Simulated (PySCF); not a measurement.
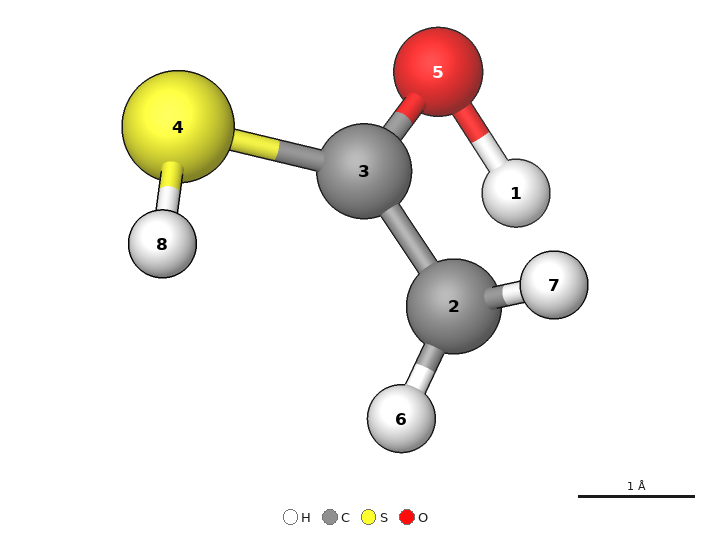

The view is orthographic, and the bar gives the scale. The geometry was computed by a saddle-point search with PBE0-D4/def2-TZVP.

Give an XYZ file in the frame of the picture: x to the right, y up, z towards the viewer, origin at the mean of the atomic positions.

```xyz
8
C2H4OS
H    1.15   0.29  -1.03
C    0.61  -0.69  -0.03
C   -0.17   0.48  -0.19
S   -1.78   0.87   0.28
O    0.47   1.35  -0.89
H    0.15  -1.66   0.12
H    1.48  -0.50   0.60
H   -1.92  -0.15   1.15
```

Time and hardware: the calculation behind this (8 atoms in its input) took 2 min of wall time on 4 threads of Intel Xeon at 2.5 GHz. The host was shared with other jobs, which can slow a run.
